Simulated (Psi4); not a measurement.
## Single-point calculation, with input and output: O3

The run: single-point calculation of O3. Method and program: PBE0/def2-TZVPD, RKS (Psi4 1.11).

The geometry comes from this level: PBE0-D4/def2-TZVP.

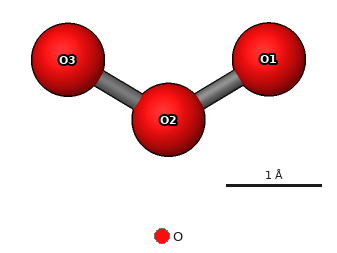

Figure 1. The structure as given in the input (ball-and-stick view, seen on its broad side; atoms are numbered from 1 in the order of the input). Bond lengths as drawn: O–O 1.24 Å.

## Key numbers

- outcome: converged
- total energy: −225.280622 hartree
- basis functions: 120
- HOMO: −9.73 eV
- LUMO: −4.89 eV
- dipole moment: 0.68 D
- hardware: 1 thread of AMD EPYC (Zen 3), 24 GiB of memory available, shared host
- wall time: 13 s
- peak memory: 0.77 GiB

## Input file (o3.py)
```python
import psi4

psi4.set_memory(1600000000)
psi4.set_num_threads(1)
psi4.set_output_file('run.log', False)

mol = psi4.geometry("""
0 1
O      0.848700    -0.535900     0.409500
O     -0.228900    -0.317600    -0.159400
O     -0.619800     0.853500    -0.250100
units angstrom
symmetry c1
""")

psi4.set_options(dict(puream=True, scf_type='direct', dft_radial_points=99, dft_spherical_points=590, ints_tolerance=1e-08, maxiter=60))

E = psi4.energy('pbe0/def2-TZVPD')
print(f'pbe0/def2-TZVPD energy: {E:.10f} Eh')
```

Run as:
```bash
python o3.py
```

## The program's output
```
h
    h
    h

    -----------------------------------------------------------------------

    Memory:     1.5 GiB
    Threads:    1
                ecpint, einsums, f̶o̶r̶t̶e̶, gauxc, gcp, g̶d̶m̶a̶, geometric, g̶p̶u̶_̶d̶f̶c̶c̶,
                i̶n̶t̶e̶g̶r̶a̶t̶o̶r̶x̶x̶, i̶p̶i̶, libefp, m̶d̶i̶, m̶p̶2̶d̶, m̶r̶c̶c̶, ooo,
                o̶p̶e̶n̶f̶e̶r̶m̶i̶o̶n̶p̶s̶i̶4̶, pcmsolver, p̶s̶i̶4̶f̶o̶c̶k̶c̶i̶, p̶s̶i̶x̶a̶s̶,
                p̶y̶e̶i̶n̶s̶u̶m̶s̶, r̶e̶s̶p̶, s̶i̶m̶i̶n̶t̶, s̶n̶s̶m̶p̶2̶,
                v̶2̶r̶d̶m̶_̶c̶a̶s̶s̶c̶f̶

   => Loading Basis Set <=

    Name: DEF2-TZVPD
    Role: ORBITAL
    Keyword: BASIS

         ---------------------------------------------------------
                                   SCF
                              RKS Reference
                        1 Threads,   1525 MiB Core
         ---------------------------------------------------------

  ==> Geometry <==

    Molecular point group: c1
    Full point group: Cs

    Geometry (in Angstrom), charge = 0, multiplicity = 1:

       Center              X                  Y                   Z               Mass
    ------------   -----------------  -----------------  -----------------  -----------------
         O            0.941013495675    -0.538204748174     0.000000000000    15.994914619570
         O           -0.277369937099    -0.318965904124    -0.000000000000    15.994914619570
         O           -0.663643558576     0.857170652298     0.000000000000    15.994914619570

  Running in c1 symmetry.

  Rotational constants: A =      3.93245  B =      0.46614  C =      0.41674 [cm^-1]
  Rotational constants: A = 117891.98564  B =  13974.45955  C =  12493.52542 [MHz]
  Nuclear repulsion =   70.641648328371076

  Charge       = 0
  Multiplicity = 1
  Electrons    = 24
  Nalpha       = 12
  Nbeta        = 12

  ==> Algorithm <==

  SCF Algorithm Type is DIRECT.
  DIIS enabled.
  MOM disabled.
  Fractional occupation disabled.
  Guess Type is SAD.
  Energy threshold   = 1.00e-06
  Density threshold  = 1.00e-06
  Integral threshold = 1.00e-08

  ==> Primary Basis <==

  Basis Set: DEF2-TZVPD
    Blend: DEF2-TZVPD
    Number of shells: 42
    Number of basis functions: 120
    Number of Cartesian functions: 138
    Spherical Harmonics?: true
    Max angular momentum: 3

  ==> DFT Potential <==

   => LibXC <=

    Version 7.1.2

   => Composite Functional: PBE0 <=

    PBE0 Hyb-GGA Exchange-Correlation Functional

    Deriv               =              1
    GGA                 =           TRUE
    Meta                =          FALSE

    Exchange Hybrid     =           TRUE
    MP2 Hybrid          =          FALSE

   => Exchange Functionals <=

    0.7500   Perdew, Burke & Ernzerhof

   => Exact (HF) Exchange <=

    0.2500               HF

   => Correlation Functionals <=

    1.0000   Perdew, Burke & Ernzerhof

   => LibXC Density Thresholds  <==

    XC_HYB_GGA_XC_PBEH:  1.00E-15

   => Molecular Quadrature <=

    Radial Scheme          =       TREUTLER
    Pruning Scheme         =           NONE
    Nuclear Scheme         =       TREUTLER

    Blocking Scheme        =         OCTREE
    BS radius alpha        =              1
    Pruning alpha          =              1
    Radial Points          =             99
    Spherical Points       =            590
    Total Points           =         172416
    Total Blocks           =           1339
    Max Points             =            256
    Max Functions          =            118
    Weights Tolerance      =       1.00E-15

   => Loading Basis Set <=

    Name: (DEF2-TZVPD AUX)
    Role: JKFIT
    Keyword: DF_BASIS_SCF

  Starting with a DF guess...

  ==> Integral Setup <==

  DFHelper Memory: AOs need 0.028 GiB; user supplied 0.595 GiB.
  SCF_SUBTYPE=INCORE selected. In-core MEM_DF algorithm will be used.
  Using in-core AOs.

  ==> MemDFJK: Density-Fitted J/K Matrices <==

    J tasked:                   Yes
    K tasked:                   Yes
    wK tasked:                   No
    Memory [MiB]:               609
    Algorithm:                 Core
    Schwarz Cutoff:           1E-08
    Mask sparsity (%):       0.6111
    Fitting Condition:        1E-10

   => Auxiliary Basis Set <=

  Basis Set: (DEF2-TZVPD AUX)
    Blend: DEF2-UNIVERSAL-JKFIT
    Number of shells: 75
    Number of basis functions: 231
    Number of Cartesian functions: 279
    Spherical Harmonics?: true
    Max angular momentum: 4

  Cached 100.0% of DFT collocation blocks in 0.523 [GiB].

  Minimum eigenvalue in the overlap matrix is 1.8981926874E-04.
  Reciprocal condition number of the overlap matrix is 2.6655597040E-05.
    Using symmetric orthogonalization.

  ==> Pre-Iterations <==

  SCF Guess: Superposition of Atomic Densities via on-the-fly atomic UHF (no occupation information).

   -------------------------
    Irrep   Nso     Nmo
   -------------------------
     A        120     120
   -------------------------
    Total     120     120
   -------------------------

  ==> Iterations <==

                           Total Energy        Delta E     RMS |[F,P]|

   @DF-RKS iter SAD:  -225.04103327555717   -2.25041e+02   0.00000e+00
   @DF-RKS iter   1:  -225.15616349329599   -1.15130e-01   5.23552e-03 ADIIS/DIIS
   @DF-RKS iter   2:  -224.84297291504924    3.13191e-01   9.88921e-03 ADIIS/DIIS
   @DF-RKS iter   3:  -225.27904289080283   -4.36070e-01   6.08201e-04 ADIIS/DIIS
   @DF-RKS iter   4:  -225.28045378871596   -1.41090e-03   1.87110e-04 ADIIS/DIIS
   @DF-RKS iter   5:  -225.28061888575576   -1.65097e-04   3.15161e-05 DIIS
   @DF-RKS iter   6:  -225.28062299829887   -4.11254e-06   9.10202e-06 DIIS
   @DF-RKS iter   7:  -225.28062227813899    7.20160e-07   1.46243e-05 DIIS
   @DF-RKS iter   8:  -225.28062346061472   -1.18248e-06   6.71446e-07 DIIS
   @DF-RKS iter   9:  -225.28062346279853   -2.18381e-09   9.50684e-08 DIIS

  DF guess converged.

  ==> DirectJK: Integral-Direct J/K Matrices <==

    J tasked:                  Yes
    K tasked:                  Yes
    wK tasked:                  No
    Integrals threads:           1
    Screening Type:           CSAM
    Screening Cutoff:        1E-08
    Incremental Fock:           No

   @RKS iter  10:  -225.28062215935876   -2.25281e+02   5.75544e-06 DIIS
   @RKS iter  11:  -225.28062219928287   -3.99241e-08   3.50755e-07 DIIS
  Energy and wave function converged.

  ==> Post-Iterations <==

   Electrons on quadrature grid:
      Ntotal   =   23.9999998899 ; deviation = -1.101e-07

    Orbital Energies [Eh]
    ---------------------

    Doubly Occupied:

       1A    -19.520767     2A    -19.329822     3A    -19.329797
       4A     -1.431218     5A     -1.150307     6A     -0.806506
       7A     -0.639333     8A     -0.628581     9A     -0.621320
      10A     -0.384984    11A     -0.370840    12A     -0.357753

    Virtual:

      13A     -0.179881    14A      0.047250    15A      0.052743
      16A      0.053227    17A      0.073346    18A      0.094024
      19A      0.116775    20A      0.121809    21A      0.133912
      22A      0.137033    23A      0.144271    24A      0.172460
      25A      0.205479    26A      0.252419    27A      0.279832
      28A      0.349771    29A      0.354906    30A      0.419049
      31A      0.420414    32A      0.427831    33A      0.435994
      34A      0.458780    35A      0.468841    36A      0.469376
      37A      0.503087    38A      0.508538    39A      0.512621
      40A      0.545885    41A      0.558149    42A      0.561607
      43A      0.605748    44A      0.644683    45A      0.735653
      46A      0.822316    47A      0.866280    48A      0.887078
      49A      0.902395    50A      0.913496    51A      0.967246
      52A      1.000316    53A      1.203225    54A      1.244546
      55A      1.375426    56A      1.410324    57A      1.417222
      58A      1.650035    59A      1.675464    60A      1.678817
      61A      1.689766    62A      1.826171    63A      1.959976
      64A      2.046349    65A      2.070682    66A      2.209617
      67A      2.216457    68A      2.454185    69A      2.481300
      70A      2.509532    71A      2.730418    72A      2.863773
      73A      2.923127    74A      2.966357    75A      3.036921
      76A      3.113155    77A      3.114517    78A      3.277589
      79A      3.380887    80A      4.136797    81A      4.301169
      82A      4.466920    83A      4.540619    84A      4.589365
      85A      4.645886    86A      4.709272    87A      4.760031
      88A      4.985936    89A      5.073532    90A      5.079169
      91A      5.087274    92A      5.104516    93A      5.215381
      94A      5.481804    95A      5.491443    96A      5.692506
      97A      6.018492    98A      6.213472    99A      6.224215
     100A      6.275304   101A      6.349185   102A      6.356319
     103A      6.402835   104A      6.440451   105A      6.463243
     106A      6.467120   107A      6.497310   108A      6.498140
     109A      6.619254   110A      6.982416   111A      7.068575
     112A      7.156400   113A      7.270400   114A      7.498937
     115A      7.626750   116A      8.419060   117A      8.866549
     118A     43.537284   119A     43.932128   120A     44.326902

    Final Occupation by Irrep:
              A
    DOCC [    12 ]
    NA   [    12 ]
    NB   [    12 ]

  @RKS Final Energy:  -225.28062219928287

   => Energetics <=

    Nuclear Repulsion Energy =             70.6416483283710761
    One-Electron Energy =                -448.9992419073677752
    Two-Electron Energy =                 172.2849414764816629
    DFT Exchange-Correlation Energy =     -19.2079700967678662
    Empirical Dispersion Energy =           0.0000000000000000
    VV10 Nonlocal Energy =                  0.0000000000000000
    Total Energy =                       -225.2806221992828739

Computation Completed

Properties will be evaluated at   0.000000,   0.000000,   0.000000 [a0]

Properties computed using the SCF density matrix

 Multipole Moments:

 ------------------------------------------------------------------------------------
     Multipole            Electronic (a.u.)      Nuclear  (a.u.)        Total (a.u.)
 ------------------------------------------------------------------------------------

 L = 1.  Multiply by 2.5417464519 to convert [e a0] to [Debye]
 Dipole X            :         -0.1752174            0.0000000           -0.1752174
 Dipole Y            :         -0.2014757           -0.0000000           -0.2014757
 Dipole Z            :          0.0000000            0.0000000            0.0000000
 Magnitude           :                                                    0.2670086

 ------------------------------------------------------------------------------------

	total time  =         11 seconds =       0.18 minutes
```

## Standard output
```
pbe0/def2-TZVPD energy: -225.2806221993 Eh
```

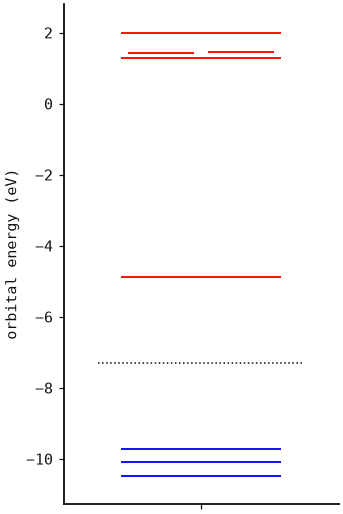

Figure 2. Orbital energies near the frontier; the dotted line parts filled from empty levels, and levels within 0.02 eV of each other stand side by side. Highest filled −9.73 eV, lowest empty −4.89 eV, 4.84 eV apart.
